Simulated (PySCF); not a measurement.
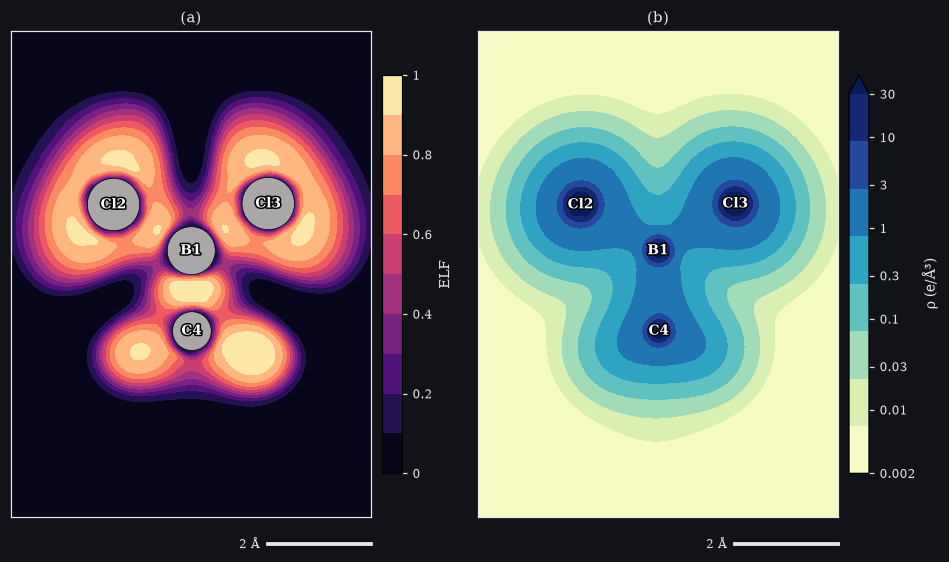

The picture shows: C₂H₅BCl₂. (a) ELF; (b) electron density on the plane of atoms Cl2, B1 and C4. Grey discs cover the atomic cores in the ELF map.

Geometry: PBE0-D3(BJ)/def2-SVP.

All numbers below come from PBE0/pcSseg-1, SCF density, gas phase, non-relativistic in PySCF.

```xyz
10

B     0.5949    1.0965    0.5699
Cl    2.3495    1.1411    0.5845
Cl   -0.2608    2.6216    0.4122
C    -0.1789   -0.2600    0.6012
C    -0.3623   -0.7866   -0.8300
H    -1.1640   -0.1188    1.0732
H     0.3786   -0.9984    1.1994
H    -0.8879   -1.7535   -0.8333
H    -0.9515   -0.0859   -1.4416
H     0.6071   -0.9329   -1.3310
```

Describe what can be read from this map.

The section cuts through B, Cl and C sites.
C–B (1.56 Å): ρ at the midpoint is about 1.5 e/Å³; the ELF peaks at about 1 between the atoms: a shared electron pair.
B–Cl (1.76 Å): ρ is about 1.3 e/Å³ halfway; the ELF peaks at about 0.90 between the atoms, as expected for a polar covalent bond.
The ELF also peaks beside Cl2 and Cl3, away from the bonds: lone-pair regions.

Timing: the PBE0/pcSseg-1 NMR shielding run behind this (10 atoms in its input) took 33 s of wall time on one thread of Intel Xeon at 2.5 GHz, with a peak memory of 0.68 GiB. The host was shared with other jobs.
